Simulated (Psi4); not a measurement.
**Single-point calculation of InNH6 (charge −1)**

The run: single-point calculation of InNH6 (In(NH3)H3), charge −1, multiplicity 2. Method and program: wB97X/def2-SVPD, UKS, core potentials def2 (Psi4 1.11).

The geometry is that of the parent species in another charge or spin state. The geometry comes from this level: GFN2-xTB.

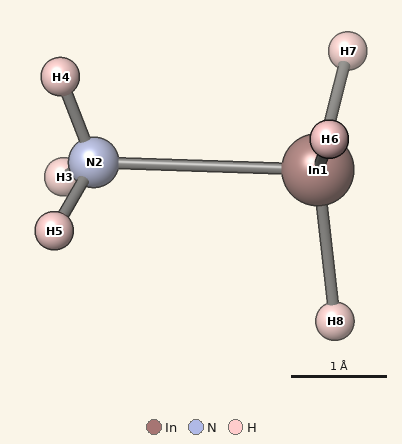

Fig. 1: The structure as given in the input (ball-and-stick view, seen at a tilt; atoms are numbered from 1 in the order of the input). Sticks mark near contacts.

## Input (input.json)
```
{
  "schema_name": "qcschema_input",
  "schema_version": 1,
  "molecule": {
    "schema_name": "qcschema_molecule",
    "schema_version": 2,
    "symbols": ["In", "N", "H", "H", "H", "H", "H", "H"],
    "geometry": [-0.00459203, 0.00901399, -2.34433754, 0.00194642, -0.00457314, 2.12414665, -1.79195169, 0.06126492, 2.81261167, 0.96374143, 1.51094942, 2.81283844, 0.84153284, -1.60005001, 2.79414905, 3.16221101, -0.03335367, -2.73231721, -1.54983998, 2.77109439, -2.73518959, -1.62306687, -2.71434591, -2.73186367],
    "molecular_charge": -1,
    "molecular_multiplicity": 2,
    "fix_symmetry": "c1"
  },
  "driver": "energy",
  "model": {
    "method": "wb97x",
    "basis": "def2-SVPD"
  },
  "keywords": {
    "reference": "uks",
    "puream": true,
    "e_convergence": 1e-09,
    "d_convergence": 1e-08,
    "scf_type": "pk",
    "dft_radial_points": 99,
    "dft_spherical_points": 590,
    "maxiter": 200
  }
}
```

Run as:
```bash
psi4 --qcschema input.json -n 1 --memory 1600MB
```

## What the program printed
```
Psi4 1.11 release

   => Loading Basis Set <=

    Name: DEF2-SVPD
    Role: ORBITAL
    Keyword: BASIS

    !!!  WARNING: ECP capability is in beta. Please check occupations closely.  !!!

         ---------------------------------------------------------
                                   SCF
                              UKS Reference
                        1 Threads,   1525 MiB Core
         ---------------------------------------------------------

  ==> Geometry <==

    Molecular point group: c1
    Full point group: C1

    Geometry (in Bohr), charge = -1, multiplicity = 2:

       Center              X                  Y                   Z               Mass
    ------------   -----------------  -----------------  -----------------  -----------------
         IN          -0.000903815803     0.001846885046    -0.570347040223   114.903878776000
         N            0.005634634197    -0.011740244954     3.898137149777    14.003074004430
         H           -1.788263475803     0.054097815046     4.586602169777     1.007825032230
         H            0.967429644197     1.503782315046     4.586828939777     1.007825032230
         H            0.845221054197    -1.607217114954     4.568139549777     1.007825032230
         H            3.165899224197    -0.040520774954    -0.958326710223     1.007825032230
         H           -1.546151765803     2.763927285046    -0.961199090223     1.007825032230
         H           -1.619378655803    -2.721513014954    -0.957873170223     1.007825032230

  Running in c1 symmetry.

  Rotational constants: A =      1.50164  B =      0.17894  C =      0.17893 [cm^-1]
  Rotational constants: A =  45018.01056  B =   5364.54974  C =   5364.30942 [MHz]
  Nuclear repulsion =   81.618021461607029

  Charge       = -1
  Multiplicity = 2
  Electrons    = 35
  Nalpha       = 18
  Nbeta        = 17

  ==> Algorithm <==

  SCF Algorithm Type is PK.
  DIIS enabled.
  MOM disabled.
  Fractional occupation disabled.
  Guess Type is SAD.
  Energy threshold   = 1.00e-09
  Density threshold  = 1.00e-08
  Integral threshold = 1.00e-12

  ==> Primary Basis <==

  Basis Set: DEF2-SVPD
    Blend: DEF2-SVPD
    Number of shells: 44
    Number of basis functions: 100
    Number of Cartesian functions: 105
    Spherical Harmonics?: true
    Max angular momentum: 2

  Core potential: DEF2-SVPD
    Number of shells: 4
    Number of ECP primitives: 18
    Number of ECP core electrons: 28
    Max angular momentum: 3

  ==> DFT Potential <==

   => LibXC <=

    Version 7.1.2

   => Composite Functional: WB97X <=

    wB97X Hyb-GGA Exchange-Correlation Functional

    Deriv               =              1
    GGA                 =           TRUE
    Meta                =          FALSE

    Exchange Hybrid     =           TRUE
    MP2 Hybrid          =          FALSE

   => Exchange-Correlation Functionals <=

    1.0000   wB97X range-separated functional

   => Exact (HF) Exchange <=

    0.8423            HF,LR [omega = 0.3000]
    0.1577               HF

   => LibXC Density Thresholds  <==

    XC_HYB_GGA_XC_WB97X:  1.00E-14

   => Molecular Quadrature <=

    Radial Scheme          =       TREUTLER
    Pruning Scheme         =           NONE
    Nuclear Scheme         =       TREUTLER

    Blocking Scheme        =         OCTREE
    BS radius alpha        =              1
    Pruning alpha          =              1
    Radial Points          =             99
    Spherical Points       =            590
    Total Points           =         446922
    Total Blocks           =           3215
    Max Points             =            256
    Max Functions          =            100
    Weights Tolerance      =       1.00E-15

  ==> Integral Setup <==

  Using in-core PK algorithm.
   Calculation information:
      Number of atoms:                   8
      Number of AO shells:              44
      Number of primitives:             75
      Number of atomic orbitals:       105
      Number of basis functions:       100

      Integral cutoff                 1.00e-12
      Number of threads:                 1

  Performing in-core PK
  Using 38261325 doubles for integral storage.
  We computed 488539 shell quartets total.
  Whereas there are 490545 unique shell quartets.

  Computing range-separated integrals for PK
  We computed 488539 wK shell quartets total.
  Whereas there are 490545 wK unique shell quartets.

  ==> DiskJK: Disk-Based J/K Matrices <==

    J tasked:                  Yes
    K tasked:                  Yes
    wK tasked:                 Yes
    Omega:               3.000E-01
    Memory [MiB]:              762
    Schwarz Cutoff:          1E-12

  Cached 25.0% of DFT collocation blocks in 0.288 [GiB].

  Minimum eigenvalue in the overlap matrix is 2.6987319823E-04.
  Reciprocal condition number of the overlap matrix is 3.4640420670E-05.
    Using symmetric orthogonalization.

  ==> Pre-Iterations <==

  SCF Guess: Superposition of Atomic Densities via on-the-fly atomic UHF (no occupation information).

   -------------------------
    Irrep   Nso     Nmo
   -------------------------
     A        100     100
   -------------------------
    Total     100     100
   -------------------------

  ==> Iterations <==

                        Total Energy        Delta E     RMS |[F,P]|

   @UKS iter SAD:  -247.13459814446333   -2.47135e+02   0.00000e+00
   @UKS iter   1:  -248.05521476399628   -9.20617e-01   7.37343e-03 DIIS/ADIIS
   @UKS iter   2:  -248.20676152794562   -1.51547e-01   6.83194e-03 DIIS/ADIIS
   @UKS iter   3:  -248.40587249826740   -1.99111e-01   6.86358e-04 DIIS/ADIIS
   @UKS iter   4:  -248.41041075191819   -4.53825e-03   3.43168e-04 DIIS/ADIIS
   @UKS iter   5:  -248.41238580571004   -1.97505e-03   1.58204e-04 DIIS/ADIIS
   @UKS iter   6:  -248.41422985575281   -1.84405e-03   9.70715e-05 DIIS
   @UKS iter   7:  -248.41549714300496   -1.26729e-03   4.78707e-05 DIIS
   @UKS iter   8:  -248.41593010232720   -4.32959e-04   2.13645e-05 DIIS
   @UKS iter   9:  -248.41600410111951   -7.39988e-05   8.84821e-06 DIIS
   @UKS iter  10:  -248.41601630388880   -1.22028e-05   5.61038e-06 DIIS
   @UKS iter  11:  -248.41601948372804   -3.17984e-06   2.51053e-06 DIIS
   @UKS iter  12:  -248.41602034413850   -8.60410e-07   8.18638e-07 DIIS
   @UKS iter  13:  -248.41602042332372   -7.91852e-08   2.26278e-07 DIIS
   @UKS iter  14:  -248.41602042710232   -3.77861e-09   8.91164e-08 DIIS
   @UKS iter  15:  -248.41602042720962   -1.07292e-10   4.20296e-08 DIIS
   @UKS iter  16:  -248.41602042725461   -4.49916e-11   1.25485e-08 DIIS
   @UKS iter  17:  -248.41602042725822   -3.60956e-12   3.24530e-09 DIIS
  Energy and wave function converged.

  ==> Post-Iterations <==

   Electrons on quadrature grid:
      Nalpha   =   18.0000240877 ; deviation = 2.409e-05
      Nbeta    =   17.0000008856 ; deviation = 8.856e-07
      Ntotal   =   35.0000249734 ; deviation = 2.497e-05

   @Spin Contamination Metric:   8.606081117E-04
   @S^2 Expected:                7.500000000E-01
   @S^2 Observed:                7.508606081E-01
   @S   Expected:                5.000000000E-01
   @S   Observed:                5.000000000E-01

    Orbital Energies [Eh]
    ---------------------

    Alpha Occupied:

       1A    -14.275136     2A     -4.585137     3A     -2.997282
       4A     -2.991830     5A     -2.991821     6A     -0.859302
       7A     -0.688508     8A     -0.686055     9A     -0.686022
      10A     -0.680627    11A     -0.680624    12A     -0.457244
      13A     -0.457086    14A     -0.391082    15A     -0.268098
      16A     -0.211264    17A     -0.211119    18A      0.036006

    Alpha Virtual:

      19A      0.182029    20A      0.218772    21A      0.226077
      22A      0.226112    23A      0.236581    24A      0.236614
      25A      0.275597    26A      0.275638    27A      0.316561
      28A      0.334163    29A      0.341593    30A      0.341662
      31A      0.369391    32A      0.391223    33A      0.391253
      34A      0.404182    35A      0.404221    36A      0.410118
      37A      0.468375    38A      0.468562    39A      0.470651
      40A      0.484819    41A      0.519649    42A      0.519723
      43A      0.578572    44A      0.583180    45A      0.583683
      46A      0.583947    47A      0.623682    48A      0.624515
      49A      0.624530    50A      0.648455    51A      0.691570
      52A      0.692158    53A      0.701044    54A      0.754402
      55A      0.754871    56A      0.796326    57A      0.796492
      58A      0.835985    59A      0.836073    60A      0.843878
      61A      0.897599    62A      0.898102    63A      0.938517
      64A      1.140307    65A      1.140595    66A      1.191618
      67A      1.235856    68A      1.286923    69A      1.288201
      70A      1.539022    71A      1.652517    72A      1.654562
      73A      1.657780    74A      1.925143    75A      1.961473
      76A      1.961695    77A      1.964125    78A      2.018006
      79A      2.022696    80A      2.022878    81A      2.089741
      82A      2.117322    83A      2.118609    84A      2.239788
      85A      2.273496    86A      2.273792    87A      2.343789
      88A      2.344414    89A      2.401456    90A      2.402137
      91A      2.798548    92A      3.090133    93A      3.090314
      94A      3.239539    95A      3.734622    96A      3.734890
      97A     17.830329    98A     18.098565    99A     18.099285
     100A     62.084271

    Beta Occupied:

       1A    -14.272191     2A     -4.584877     3A     -2.996871
       4A     -2.991682     5A     -2.991674     6A     -0.853381
       7A     -0.687946     8A     -0.685734     9A     -0.685700
      10A     -0.680153    11A     -0.680150    12A     -0.454551
      13A     -0.454393    14A     -0.388526    15A     -0.264161
      16A     -0.211000    17A     -0.210857

    Beta Virtual:

      18A      0.184882    19A      0.210173    20A      0.234660
      21A      0.234727    22A      0.250741    23A      0.259799
      24A      0.259831    25A      0.284175    26A      0.284207
      27A      0.337185    28A      0.351637    29A      0.353640
      30A      0.353903    31A      0.374386    32A      0.387043
      33A      0.387336    34A      0.418461    35A      0.418552
      36A      0.444924    37A      0.462117    38A      0.479506
      39A      0.479905    40A      0.483692    41A      0.518305
      42A      0.518474    43A      0.584786    44A      0.586003
      45A      0.586673    46A      0.600819    47A      0.622959
      48A      0.658708    49A      0.659112    50A      0.672991
      51A      0.700360    52A      0.700988    53A      0.704474
      54A      0.767410    55A      0.767781    56A      0.807068
      57A      0.807343    58A      0.838310    59A      0.838471
      60A      0.845757    61A      0.897325    62A      0.897689
      63A      0.934924    64A      1.140609    65A      1.140918
      66A      1.189646    67A      1.235160    68A      1.287559
      69A      1.288865    70A      1.537784    71A      1.643880
      72A      1.645982    73A      1.661534    74A      1.924029
      75A      1.962128    76A      1.962380    77A      1.964538
      78A      2.018075    79A      2.023007    80A      2.023189
      81A      2.090528    82A      2.117427    83A      2.118762
      84A      2.241308    85A      2.275116    86A      2.275387
      87A      2.345184    88A      2.345842    89A      2.402609
      90A      2.403288    91A      2.801447    92A      3.092068
      93A      3.092246    94A      3.241426    95A      3.736966
      96A      3.737234    97A     17.830313    98A     18.098543
      99A     18.099266   100A     62.084177

    Final Occupation by Irrep:
              A
    DOCC [    17 ]
    SOCC [     1 ]
    NA   [    18 ]
    NB   [    17 ]

  @UKS Final Energy:  -248.41602042725822

   => Energetics <=

    Nuclear Repulsion Energy =             81.6180214616070288
    One-Electron Energy =                -580.7076219648104143
    Two-Electron Energy =                 268.1961132934476382
    DFT Exchange-Correlation Energy =     -17.5225332175024811
    Empirical Dispersion Energy =           0.0000000000000000
    VV10 Nonlocal Energy =                  0.0000000000000000
    Total Energy =                       -248.4160204272582178

  UHF NO Occupations:
  HONO-2 :   16  A 1.9999387
  HONO-1 :   17  A 1.9998210
  HONO-0 :   18  A 1.0000000
  LUNO+0 :   19  A 0.0001790
  LUNO+1 :   20  A 0.0000613
  LUNO+2 :   21  A 0.0000611
  LUNO+3 :   22  A 0.0000474

Computation Completed

Properties will be evaluated at   0.000000,   0.000000,   0.000000 [a0]

Properties computed using the SCF density matrix

 Multipole Moments:

 ------------------------------------------------------------------------------------
     Multipole            Electronic (a.u.)      Nuclear  (a.u.)        Total (a.u.)
 ------------------------------------------------------------------------------------

 L = 1.  Multiply by 2.5417464519 to convert [e a0] to [Debye]
 Dipole X            :         -0.0456274            0.0452183           -0.0004090
 Dipole Y            :          0.0909863           -0.0908406            0.0001457
 Dipole Z            :        -27.1698923           26.1738439           -0.9960484
 Magnitude           :                                                    0.9960485

 ------------------------------------------------------------------------------------

	total time  =         95 seconds =       1.58 minutes

    Psi4 run time: 0:01:35.89
```

## Key numbers

```json
{"quantity": "outcome", "value": "converged"}
{"quantity": "total energy", "value": "−248.416020 hartree"}
{"quantity": "basis functions", "value": "100"}
{"quantity": "⟨S²⟩", "value": "0.751"}
{"quantity": "hardware", "value": "1 thread of Intel Xeon @ 2.50GHz (Skylake/Cascade Lake), 12 GiB of memory available, shared host"}
{"quantity": "wall time", "value": "98 s"}
{"quantity": "peak memory", "value": "0.83 GiB"}
```

## Remarks

Also noted for this run: unbound anion.
